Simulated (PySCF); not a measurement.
# C4H8OSe: NMR shielding calculation

System: C4H8OSe.
Method: GIAO PBE0/pcSseg-1 NMR shielding, non-relativistic, gas phase (PySCF 2.14.0).

The geometry comes from this level: GFN2-xTB. Figures and captions count atoms from 1; the log counts them from 0 in places.

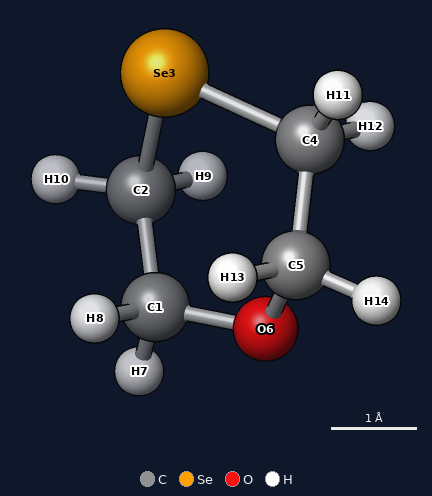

Fig. 1: The structure as given in the input (ball-and-stick view, seen at a tilt; atoms are numbered from 1 in the order of the input).

Key numbers

| quantity | value |
| --- | --- |
| outcome | converged |
| total energy | −2633.167159 hartree |
| HOMO | −6.14 eV |
| LUMO | 0.35 eV |
| dipole moment | 0.35 D |
| isotropic shielding, C | 112.8 to 156.1 ppm |
| isotropic shielding, Se | 1578.1 ppm |
| isotropic shielding, O | 283.4 ppm |
| isotropic shielding, H | 27.3 to 29.9 ppm |
| hardware | 1 CPU thread, shared host |
| wall time | 23 s |
| peak memory | 0.81 GiB |

Remarks

Spin–orbit coupling is left out, which matters for the heavy atoms.

Input
```
{"job": {"kind": "nmr", "xc": "PBE0", "basis": "pcSseg-1"}, "charge": 0, "multiplicity": 1}
C      1.096074    -0.843178     0.208247
C      1.473039     0.625949     0.087058
Se     0.243994     1.545422    -1.146940
C     -1.339297     0.858161    -0.198475
C     -1.238729    -0.650511    -0.027849
O     -0.167604    -1.055130     0.791110
H      1.805863    -1.348919     0.869799
H      1.136578    -1.318875    -0.784681
H      1.402343     1.124372     1.055270
H      2.479851     0.735472    -0.313735
H     -2.213642     1.125011    -0.790755
H     -1.383061     1.354348     0.772486
H     -1.157784    -1.130741    -1.016102
H     -2.138303    -1.021854     0.472400
```

The first line tells a small driver script what to run in PySCF; the rest is the geometry in Å.

Launched with:
```bash
OMP_NUM_THREADS=1 python <driver script> task.json out
```

Log
```
coarse grid: 53008 points
cycle   1  E = -2633.1061938682  dE = -3.032e-01  |g| = 8.288e-01  |ddm| = 3.430e+00
cycle   2  E = -2633.0581989676  dE =  4.799e-02  |g| = 8.372e-01  |ddm| = 1.120e+00
cycle   3  E = -2633.1578732943  dE = -9.967e-02  |g| = 2.301e-01  |ddm| = 8.873e-01
cycle   4  E = -2633.1669381291  dE = -9.065e-03  |g| = 3.464e-02  |ddm| = 1.801e-01
cycle   5  E = -2633.1670281894  dE = -9.006e-05  |g| = 1.144e-02  |ddm| = 2.765e-02
cycle   6  E = -2633.1670553520  dE = -2.716e-05  |g| = 2.822e-03  |ddm| = 1.415e-02
cycle   7  E = -2633.1670575774  dE = -2.225e-06  |g| = 6.000e-04  |ddm| = 3.135e-03
final grid: 112096 points
cycle   8  E = -2633.1671588062  dE = -5.000e-08  |g| = 6.624e-04  |ddm| = 2.016e-03
cycle   9  E = -2633.1671587599  dE =  4.634e-08  |g| = 7.891e-04  |ddm| = 1.240e-03
cycle  10  E = -2633.1671588957  dE = -1.358e-07  |g| = 9.677e-05  |ddm| = 6.721e-04
cycle  11  E = -2633.1671588975  dE = -1.895e-09  |g| = 8.406e-06  |ddm| = 9.909e-05
cycle  12  E = -2633.1671588976  dE = -7.276e-12  |g| = 3.143e-06  |ddm| = 1.340e-05
```

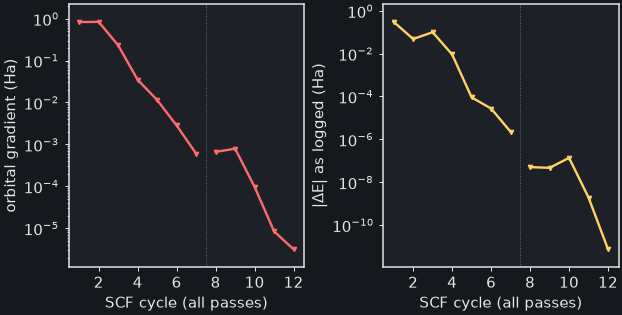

Fig. 2: Convergence of the self-consistent field: orbital gradient and size of the energy change against the SCF cycle. The dotted line marks the change from a coarse to the final integration grid. The first 7 cycles use a coarse grid, the final grid takes over at cycle 8, and the field converges after 12 cycles in all.

```
converged SCF energy = -2633.1671588976

GIAO shielding tensors (ppm)
atom      isotropic    diamagn.    paramagn.     s11        s22        s33       span
  0 C      112.849     242.653    -129.805     92.837    105.093    140.616     47.779
  1 C      156.143     248.038     -91.895    146.239    160.150    162.039     15.800
  2 Se    1578.099    2997.758   -1419.659   1160.958   1692.178   1881.161    720.202
  3 C      156.146     248.035     -91.889    146.264    160.136    162.038     15.774
  4 C      112.850     242.642    -129.792     92.850    105.037    140.664     47.814
  5 O      283.382     395.131    -111.749    226.110    288.954    335.081    108.972
  6 H       27.302      28.191      -0.889     22.313     26.560     33.033     10.720
  7 H       27.922      28.956      -1.035     23.409     27.408     32.948      9.539
  8 H       28.642      29.562      -0.921     23.083     26.879     35.963     12.880
  9 H       29.850      29.289       0.561     24.714     27.072     37.765     13.050
 10 H       29.846      29.285       0.561     24.702     27.071     37.765     13.063
 11 H       28.640      29.563      -0.923     23.077     26.885     35.960     12.883
 12 H       27.920      28.948      -1.028     23.403     27.405     32.951      9.549
 13 H       27.300      28.184      -0.883     22.311     26.556     33.033     10.722
```

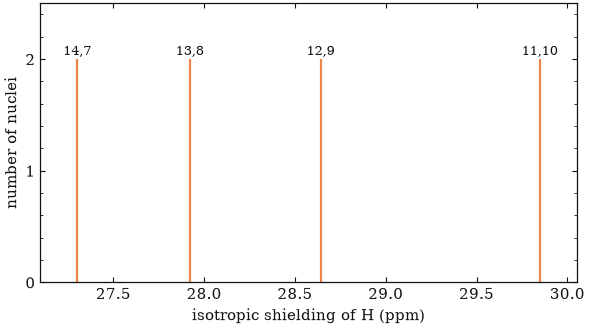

Fig. 3: Isotropic shieldings of the hydrogen nuclei in this fixed geometry, labelled by atom number; shielding grows to the right, so chemical shift grows to the left. The least shielded is H14 (27.3 ppm), the most shielded H10 (29.9 ppm).

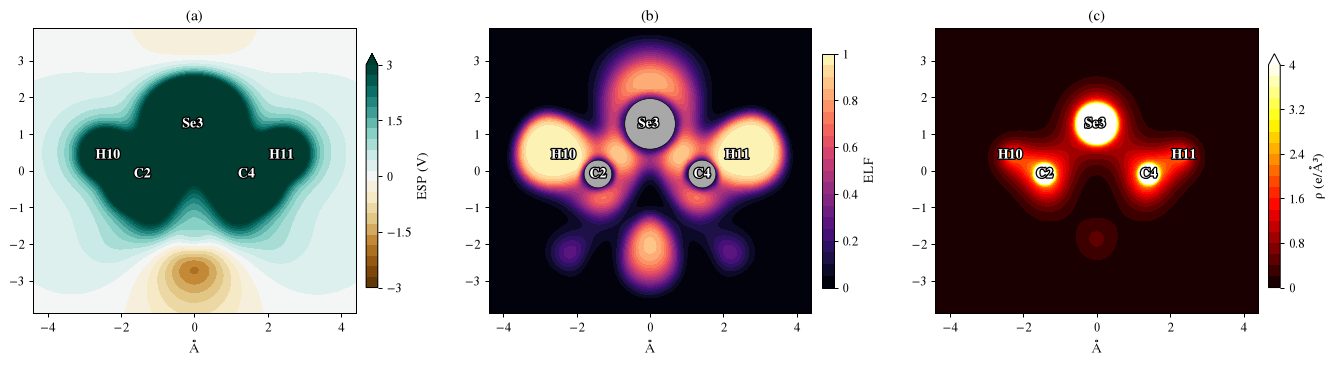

Fig. 4: (a) electrostatic potential; (b) ELF; (c) electron density on the plane of atoms C2, Se3 and C4. Grey discs, where drawn, cover atomic cores. Atoms in the plane: C, Se and H. C–H (1.09 Å): ρ is about 2 e/Å³ halfway; the ELF climbs to about 1 towards the hydrogen, as it does in any bond to H (a covalent bond by its length).

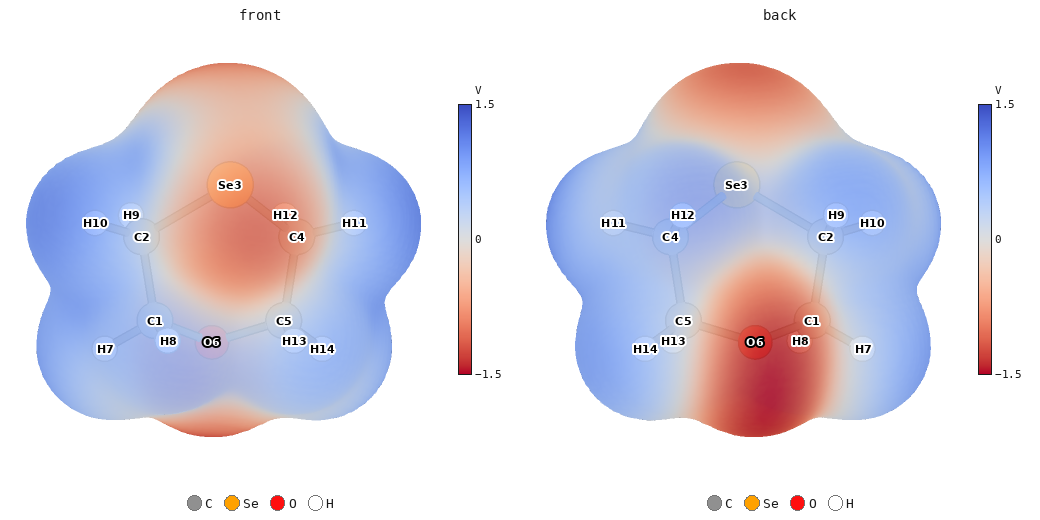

Fig. 5: The electrostatic potential painted on the density surface at 0.002 e/bohr³, seen at a tilt and from behind; red is negative and blue positive. Its dipole moment is 0.35 D.

Hardware used: one thread of AMD EPYC 7R13. The machine was shared with other jobs.
